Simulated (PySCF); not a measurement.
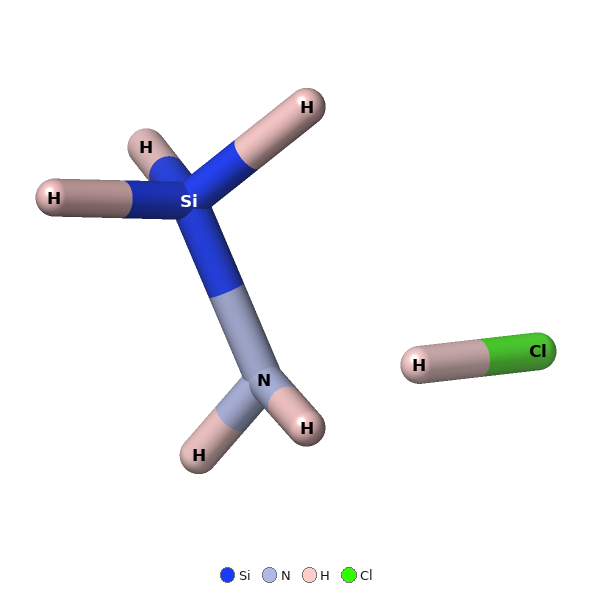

Computed geometry: PBE0-D4/def2-TZVP optimisation. No frequency run is at hand to confirm it as a minimum. Method: RKS B3LYP-D4/6-31G, density fitting (PySCF 2.14.0).

What does the calculation give?

The species is ClH6NSi.
- dispersion correction: −22.4 kJ/mol

A run of the B3LYP-D4/6-31G calculation behind this (9 atoms in its input) took 2.5 s on 4 threads of Arm Neoverse V1. The host was shared with other jobs, which can slow a run.
